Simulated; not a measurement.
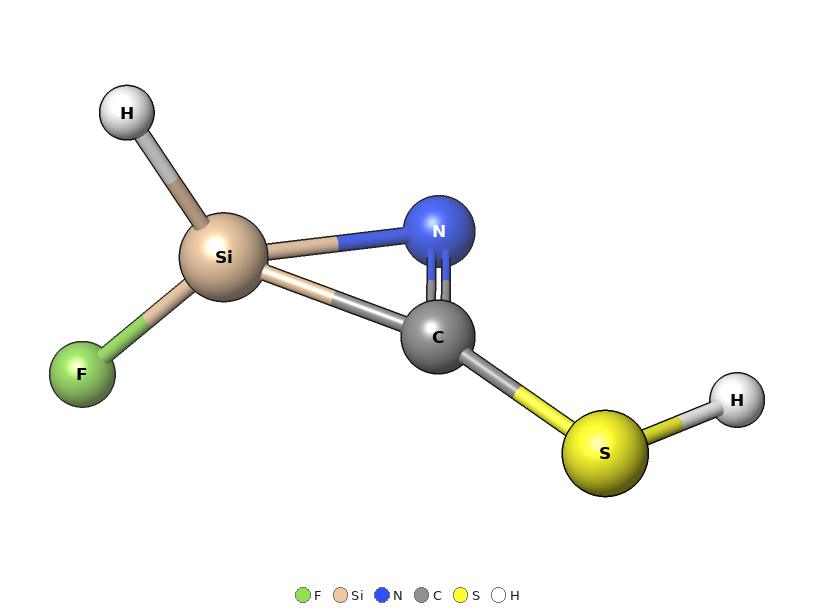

The picture shows the input geometry.

Input file:

```yaml
crystal:
  periodic: [false, false, false]
  atoms:
    - {symbol: F, position_ang: [-2.420202, 0.296619, 0.303489]}
    - {symbol: Si, position_ang: [-0.890679, 0.591790, 0.594749]}
    - {symbol: N, position_ang: [0.226731, 0.775144, -0.727547]}
    - {symbol: C, position_ang: [0.406538, -0.359534, -0.117321]}
    - {symbol: S, position_ang: [1.483840, -1.659109, -0.415251]}
    - {symbol: H, position_ang: [-0.812019, 1.396256, 1.818114]}
    - {symbol: H, position_ang: [2.067190, -1.109267, -1.501832]}
basis:
  gaussian: {orbitals: def2-SVP}
hamiltonian: {xc: {name: BLYP}, dispersion: d3bjatm}
md: {timestep: 1 fs, n_steps: 30, ensemble: nvt_langevin, temperature: 1500, initial_velocities: maxwell_boltzmann, friction: 0.01, seed: 882}
```

It was started with:

```sh
dft run in.yaml --threads 2 --pin off --events-out ev --progress --plain --max-ram 4352MiB
```

Result (its end):

```
mean field -23977.42189011 eV, -881.1540019811 hartree, gradient 2.7e-5 eV, S^2 0.000000; 1 other end points of the search recorded, 0 dependent functions left out
the calculation of the forces begins
reference -23977.42218489 eV, -881.1540128142 hartree; 27, 27 occupied and 61, 61 virtual orbitals, 995 factors
md step    30: t =    30.00 fs  T =   846.7 K  F+E_penalty+E_count = -23977.78614929 eV  E_kin = 0.766140 eV  (32 SCF iters, 3 dispersion substeps)
Total energy: -23977.78644408 eV, -881.1673990924 hartree
Atom 0 at    -2.533712     0.067081     0.572077 Å, force     2.638702     1.794838    -0.601838 eV/Å
Atom 1 at    -0.965748     0.910829     0.455058 Å, force    -0.975607    -3.613477     0.134366 eV/Å
Atom 2 at     0.301496     0.721812    -0.798080 Å, force    -0.860551     0.067416     0.041650 eV/Å
Atom 3 at     0.425195    -0.370228    -0.031729 Å, force    -0.464703     1.550114    -0.784102 eV/Å
Atom 4 at     1.518950    -1.691504    -0.519994 Å, force    -0.132615    -0.340835     0.867511 eV/Å
Atom 5 at    -1.079989     1.975590     1.468816 Å, force     0.191130     0.091087     0.096385 eV/Å
Atom 6 at     2.067130    -1.251982    -1.714752 Å, force    -0.396356     0.450857     0.246027 eV/Å
Dipole moment:     0.144647     0.280856     0.067556 e Å
```

The run converged.

The run behind this (7 atoms in its input) took 41 s of wall time on 2 threads of Arm Neoverse V2. The host was shared with other jobs. The program was a development build.
